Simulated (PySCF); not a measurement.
Consider C$_{4}$H$_{10}$O$_{2}$SSi$_{2}$.

| atom | x (Å) | y (Å) | z (Å) |
| --- | --- | --- | --- |
| O | -3.5371 | 0.8375 | -1.0887 |
| S | -2.3713 | 0.9968 | -0.2617 |
| O | -2.2207 | 2.2483 | 0.4343 |
| C | -0.8511 | 0.6144 | -1.1212 |
| C | -0.1185 | -0.2245 | -0.4156 |
| Si | 1.6344 | -0.7727 | -0.8689 |
| Si | 3.1455 | 0.3742 | 0.4637 |
| C | -0.7116 | -0.6806 | 0.8961 |
| C | -2.2009 | -0.3979 | 0.9097 |
| H | -0.6127 | 1.0812 | -2.0545 |
| H | 1.7716 | -0.5569 | -2.3125 |
| H | 1.6436 | -2.2293 | -0.6599 |
| H | 2.9082 | 0.1144 | 1.8887 |
| H | 4.5204 | -0.0453 | 0.1808 |
| H | 3.0778 | 1.8240 | 0.2724 |
| H | -0.2128 | -0.1261 | 1.6963 |
| H | -0.4991 | -1.7406 | 1.0504 |
| H | -2.5879 | -0.0958 | 1.8756 |
| H | -2.7876 | -1.2118 | 0.4956 |

Geometry: GFN2-xTB.

Level of theory: PBE0/pcSseg-1, SCF density, gas phase, non-relativistic in PySCF.

### What can the converged electron density and electron localisation function tell about the bonding?

C–C (1.32 Å): the density is about 2.3 e/Å³ at the midpoint; the ELF peaks at about 0.90 between the atoms (a multiple bond).
C–S (1.79 Å): ρ at the midpoint is about 1.4 e/Å³; the ELF peaks at about 0.95 between the atoms; a shared electron pair.
C–Si (1.89 Å): ρ is about 0.91 e/Å³ halfway; the ELF peaks at about 0.95 between the atoms (a shared electron pair).
C–H (1.07 Å): ρ is about 2.1 e/Å³ halfway; the ELF climbs to about 1 towards the hydrogen, as it does in any bond to H: a covalent bond by its length.

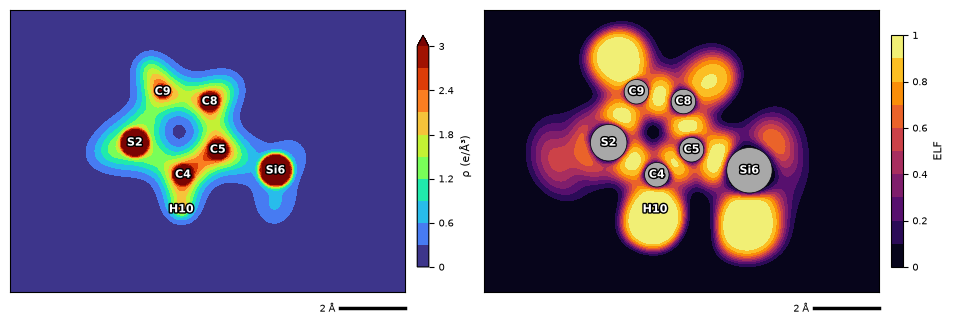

Computed electron density and electron localisation function on the plane of atoms C4, C5 and Si6, in this order. Grey discs cover the atomic cores in the ELF map. 

The PBE0/pcSseg-1 NMR shielding run behind this (19 atoms in its input) took 1.9 min on one thread of Arm Neoverse N1, with a peak memory of 1.1 GiB. The host was shared with other jobs, which can slow a run.
